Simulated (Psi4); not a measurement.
**wB97M-V/def2-TZVPPD run of C2H2 (acetylene)**

Aim: the vertical electron affinity of C2H2 (acetylene) at wB97M-V/def2-TZVPPD, from 2 runs. 

The calculation is run with Psi4 1.11.

3 further runs of the same task are left out: 2 that didn't finish, 1 set aside as unsound or not needed.

**1. The structure to begin with**

C2H2: 4 atoms, total charge 0, spin state singlet. SMILES: `C#C`. Geometry: relaxed at PBE0-D4/def2-TZVP.

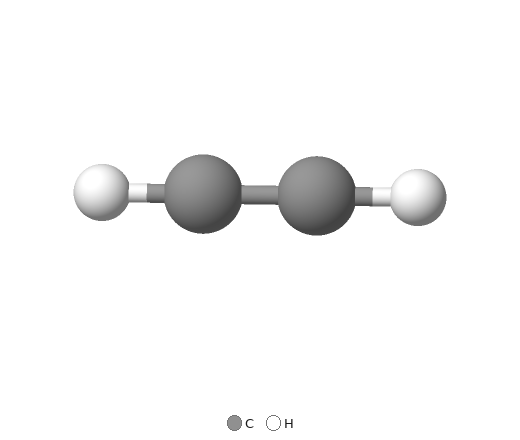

The structure, seen from a chosen angle (carbon grey, hydrogen white).

**2. The energy at wB97M-V/def2-TZVPPD**

Contents of run.py:

```python
import psi4

psi4.set_memory('1600 MB')
psi4.set_num_threads(1)
psi4.core.set_output_file('run.log', False)

geom = psi4.geometry("""
0 1
C      0.155500    -0.542100     0.200400
C     -0.155500     0.542100    -0.200400
H      0.432200    -1.506500     0.556900
H     -0.432200     1.506500    -0.556900
symmetry c1
""")

psi4.set_options({
    'basis': 'def2-TZVPPD',
    'reference': 'rks',
    'puream': True,
    'e_convergence': 1e-09,
    'd_convergence': 1e-08,
    'scf_type': 'pk',
    'dft_radial_points': 99,
    'dft_spherical_points': 590,
})

energy_value = psi4.energy("wb97m-v")
print('E =', round(energy_value, 9))
```

Run with:

```
$ python run.py
```

run.log:

```text
[...]
  Running in c1 symmetry.
[...]
  Nuclear repulsion =   24.845404811350292
[...]
  Multiplicity = 1
[...]
  Nalpha       = 7
  Nbeta        = 7
[...]
    Number of basis functions: 108
[...]
   @RKS iter   1:   -77.22615742101236   -7.25472e-01   4.24906e-03 DIIS/ADIIS
[...]
   @RKS iter   8:   -77.32542982354771   -7.04858e-12   2.57106e-09 DIIS
[...]
    Orbital Energies [Eh]
    ---------------------
    Doubly Occupied:
       1A    -10.350928     2A    -10.348371     3A     -0.877436
       4A     -0.677300     5A     -0.602961     6A     -0.395655
       7A     -0.395655
[...]
  @RKS Final Energy:   -77.32542982354771
   => Energetics <=
    Nuclear Repulsion Energy =             24.8454048113502921
    One-Electron Energy =                -152.0357142851081562
    Two-Electron Energy =                  57.8451786992835508
    DFT Exchange-Correlation Energy =      -8.0380087717144022
    Empirical Dispersion Energy =           0.0000000000000000
    VV10 Nonlocal Energy =                  0.0577097226410133
    Total Energy =                        -77.3254298235477080
[...]
 Multipole Moments:
 ------------------------------------------------------------------------------------
     Multipole            Electronic (a.u.)      Nuclear  (a.u.)        Total (a.u.)
 ------------------------------------------------------------------------------------
 L = 1.  Multiply by 2.5417464519 to convert [e a0] to [Debye]
 Dipole X            :         -0.0000000            0.0000000           -0.0000000
 Dipole Y            :         -0.0000000            0.0000000           -0.0000000
 Dipole Z            :          0.0000000            0.0000000            0.0000000
 Magnitude           :                                                    0.0000000
[...]
```

The script printed:

```text
E = -77.325429824
```

It took 32 s on 1 thread of Intel Xeon 6975P-C (Granite Rapids), shared host; peak memory 0.72 GiB.

**3. The doublet anion, same level**

Contents of c2h2.json:

```json
{
 "schema_name": "qcschema_input",
 "schema_version": 1,
 "molecule": {
  "schema_name": "qcschema_molecule",
  "schema_version": 2,
  "symbols": ["C", "C", "H", "H"],
  "geometry": [0.29385241, -1.02442053, 0.37870112, -0.29385241, 1.02442053, -0.37870112, 0.81673963, -2.84687241, 1.05238848, -0.81673963, 2.84687241, -1.05238848],
  "molecular_charge": -1,
  "molecular_multiplicity": 2,
  "fix_symmetry": "c1"
 },
 "driver": "energy",
 "model": {
  "method": "wb97m-v",
  "basis": "def2-TZVPPD"
 },
 "keywords": {
  "reference": "uks",
  "puream": true,
  "e_convergence": 1e-09,
  "d_convergence": 1e-08,
  "scf_type": "pk",
  "dft_radial_points": 99,
  "dft_spherical_points": 590,
  "maxiter": 100
 }
}
```

Run with:

```
$ psi4 --qcschema c2h2.json -n 1 --memory 1600MB
```

stdout:

```text
[...]
  Running in c1 symmetry.
[...]
  Nuclear repulsion =   24.845404823087964
[...]
  Multiplicity = 2
[...]
  Nalpha       = 8
  Nbeta        = 7
[...]
    Number of basis functions: 108
[...]
   @UKS iter   1:   -76.89500778959453   -3.94323e-01   6.86612e-03 DIIS/ADIIS
[...]
   @UKS iter  12:   -77.25973652638423   -3.77440e-11   3.14976e-09 DIIS
[...]
   @S^2 Observed:                7.503215076E-01
[...]
    Orbital Energies [Eh]
    ---------------------
    Alpha Occupied:
       1A    -10.188031     2A    -10.185475     3A     -0.715098
       4A     -0.514076     5A     -0.440636     6A     -0.233221
       7A     -0.233221     8A      0.073469
    Alpha Virtual:
       9A      0.182352    10A      0.237535    11A      0.237535
      12A      0.242615    13A      0.291092    14A      0.303339
      15A      0.306983    16A      0.306983    17A      0.356122
      18A      0.364119    19A      0.364119    20A      0.386434
      21A      0.386434    22A      0.421524    23A      0.424704
      24A      0.424704    25A      0.432587    26A      0.432591
[...]
  @UKS Final Energy:   -77.25973652638423
   => Energetics <=
    Nuclear Repulsion Energy =             24.8454048230879643
    One-Electron Energy =                -154.2534293036988515
    Two-Electron Energy =                  60.1402273165122381
    DFT Exchange-Correlation Energy =      -8.0518709338940955
    Empirical Dispersion Energy =           0.0000000000000000
    VV10 Nonlocal Energy =                  0.0599315716085370
    Total Energy =                        -77.2597365263842164
[...]
 Multipole Moments:
 ------------------------------------------------------------------------------------
     Multipole            Electronic (a.u.)      Nuclear  (a.u.)        Total (a.u.)
 ------------------------------------------------------------------------------------
 L = 1.  Multiply by 2.5417464519 to convert [e a0] to [Debye]
 Dipole X            :         -0.0000000            0.0000000           -0.0000000
 Dipole Y            :         -0.0000000            0.0000000           -0.0000000
 Dipole Z            :          0.0000000            0.0000000            0.0000000
 Magnitude           :                                                    0.0000000
[...]
```

The result, in JSON:

```text
{
 "driver": "energy",
 "model": {
  "method": "wb97m-v",
  "basis": "def2-TZVPPD"
 },
 "success": true,
 "return_result": -77.25973652638423,
 "properties": {
  "calcinfo_nbasis": 108,
  "calcinfo_nmo": 108,
  "calcinfo_nalpha": 8,
  "calcinfo_nbeta": 7,
  "calcinfo_natom": 4,
  "nuclear_repulsion_energy": 24.845404823087964,
  "return_energy": -77.25973652638423,
  "scf_one_electron_energy": -154.25342930369885,
  "scf_two_electron_energy": 60.14022731651224,
  "scf_vv10_energy": 0.059931571608537015,
  "scf_xc_energy": -8.051870933894095,
  "scf_dipole_moment": [-9.554092543148651e-14, -1.2348358280345195e-08, 3.553314055753515e-14],
  "scf_total_energy": -77.25973652638423,
  "scf_iterations": 12
 }
}
```

It took 60 s on 1 thread of Intel Xeon 6975P-C (Granite Rapids), shared host; peak memory 0.72 GiB.

**4. What came out**

At wB97M-V/def2-TZVPPD:

```
                                         quantity         value
                       singlet C2H2: total energy  -77.32543 Eh
                      singlet C2H2: dipole moment        0.00 D
                        singlet C2H2: HOMO energy     -10.77 eV
                        singlet C2H2: LUMO energy       1.32 eV
                      singlet C2H2: HOMO–LUMO gap      12.09 eV
                      doublet anion: total energy  -77.25974 Eh
doublet anion: HOMO energy (highest over α and β)       2.00 eV
 doublet anion: LUMO energy (lowest over α and β)       4.96 eV
                              doublet anion: ⟨S²⟩         0.750
vertical electron affinity (to the doublet anion)     -1.788 eV
```

**Reading.** The anion lies 1.79 eV (41 kcal/mol) above the neutral: the electron isn't bound at this level, and such a value depends on the basis. The HOMO (doublet anion) lies at positive energy, 2.00 eV; only total energies tell whether the electron is bound.
